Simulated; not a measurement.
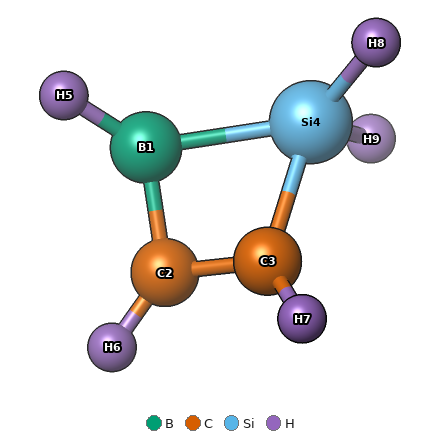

The system is C₂H₅BSi (SMILES B1C=C[SiH2]1) with the probe Li+; the picture shows it without the atoms that are moved over the map. The probe is moved over a plane parallel to the molecule's main plane, 2.93 Å above it. First axis: x of the probe's Li atom. Second axis: y of the probe's Li atom. Nothing is relaxed (molecule and probe rigid). The grid has 15 × 13 points. Energies: kJ/mol, counted from molecule and probe far apart, each relaxed in its own basis (no counterpoise correction). Method: RKS PBE-D4/def2-SVP.

Range: x of the probe's Li atom from −3.99 to 3.99 Å; y of the probe's Li atom from −3.42 to 3.42 Å.

**What will the energy surface look like?**

The lowest grid point is at x of the probe's Li atom = 0.00 Å, y of the probe's Li atom = 1.71 Å [nearest 1 H at 2.23 Å], −74 kJ/mol from molecule and probe far apart, each relaxed in its own basis (no counterpoise correction). The highest grid point, x of the probe's Li atom = −3.99 Å, y of the probe's Li atom = −3.42 Å, lies 77 kJ/mol above the lowest. Near the minimum the well is nearly round, with a curvature of about 0.13 eV/Å².

| y of the probe's Li atom ↓, x of the probe's Li atom → | −3.99 | −3.42 | −2.85 | −2.28 | −1.71 | −1.14 | −0.57 | 0.00 | 0.57 | 1.14 | 1.71 | 2.28 | 2.85 | 3.42 | 3.99 |
| --- | --- | --- | --- | --- | --- | --- | --- | --- | --- | --- | --- | --- | --- | --- | --- |
| 3.42 | −11 | −16 | −23 | −32 | −40 | −47 | −51 | −50 | −46 | −40 | −33 | −27 | −23 | −18 | −15 |
| 2.85 | −12 | −18 | −27 | −38 | −50 | −58 | −63 | −62 | −57 | −50 | −42 | −35 | −29 | −24 | −19 |
| 2.28 | −13 | −20 | −31 | −43 | −56 | −66 | −70 | −71 | −66 | −59 | −51 | −44 | −37 | −31 | −25 |
| 1.71 | −13 | −21 | −32 | −46 | −59 | −69 | −72 | −74 | −71 | −65 | −59 | −53 | −47 | −40 | −32 |
| 1.14 | −13 | −21 | −32 | −45 | −58 | −68 | −72 | −72 | −70 | −68 | −65 | −62 | −57 | −49 | −40 |
| 0.57 | −12 | −20 | −30 | −43 | −55 | −63 | −67 | −68 | −67 | −66 | −67 | −67 | −65 | −57 | −46 |
| 0.00 | −10 | −18 | −28 | −39 | −50 | −58 | −62 | −63 | −63 | −63 | −65 | −65 | −66 | −61 | −49 |
| −0.57 | −8 | −14 | −23 | −34 | −44 | −52 | −57 | −58 | −58 | −60 | −62 | −64 | −64 | −58 | −47 |
| −1.14 | −5 | −11 | −18 | −28 | −37 | −45 | −50 | −51 | −52 | −53 | −55 | −57 | −56 | −50 | −41 |
| −1.71 | −2 | −7 | −13 | −21 | −29 | −36 | −41 | −43 | −43 | −43 | −44 | −45 | −44 | −39 | −32 |
| −2.28 | 0 | −3 | −8 | −14 | −21 | −27 | −30 | −32 | −32 | −31 | −31 | −31 | −30 | −27 | −23 |
| −2.85 | 2 | 0 | −4 | −8 | −13 | −18 | −21 | −22 | −21 | −21 | −20 | −20 | −19 | −18 | −15 |
| −3.42 | 4 | 2 | 0 | −3 | −7 | −10 | −12 | −13 | −13 | −12 | −12 | −12 | −11 | −10 | −9 |

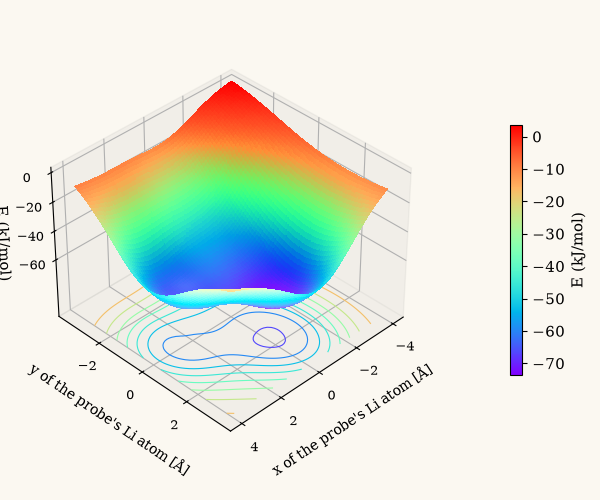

The picture shows a relief with its contours projected below. Between grid points the surface is interpolated.

Each point was launched as `dft run input.yaml --threads 1 --pin off --max-ram 2560MiB --backend cpu --events-out ev --progress --plain --runs-dir out`. The whole map (195 points run) took 14 min on 1 thread of Arm Neoverse V1 (shared host).
